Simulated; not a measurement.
# 1T-CdI₂ 4 layers: how its atoms lie

1T-CdI₂ 4 layers; a = 4.243 Å in the plane. Cell and atoms were relaxed with PBE with D3(BJ) dispersion.

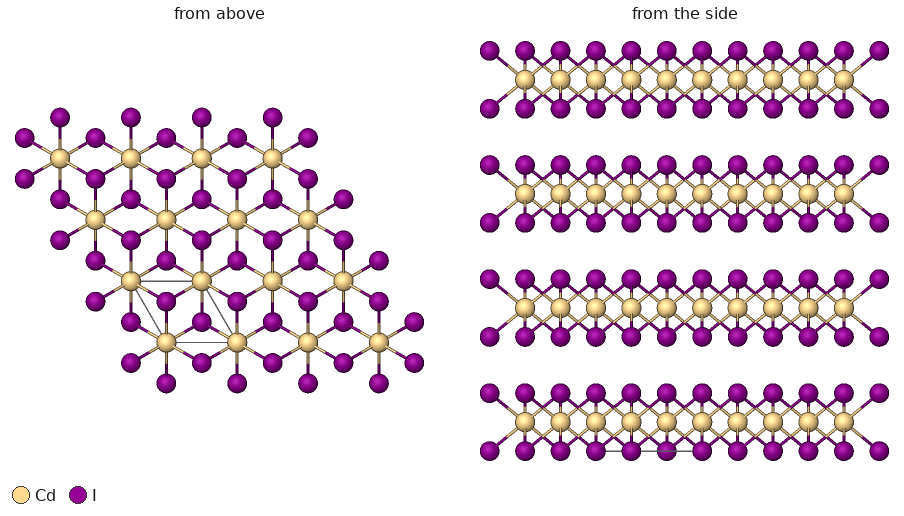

Four layers lie on one another. The gap between them, from the highest nuclei of one to the lowest of the next, measures 3.37 Å, and no bonds cross it. The closest atoms on its two sides are 4.17 Å apart. Around each Cd lie six I, at the corners of a regular octahedron, 3.00 Å away. Seen from above, the upper and lower neighbours of Cd show at different places, turned by about 60°, which tells the octahedron from a prism.

Run time: 9 min on 4 threads of Intel Xeon Platinum 8488C (Sapphire Rapids), shared host (cell relaxation, PBE-D3(BJ), CdI2, 12 atoms, k-mesh 12×12×1, cutoff 420 eV).
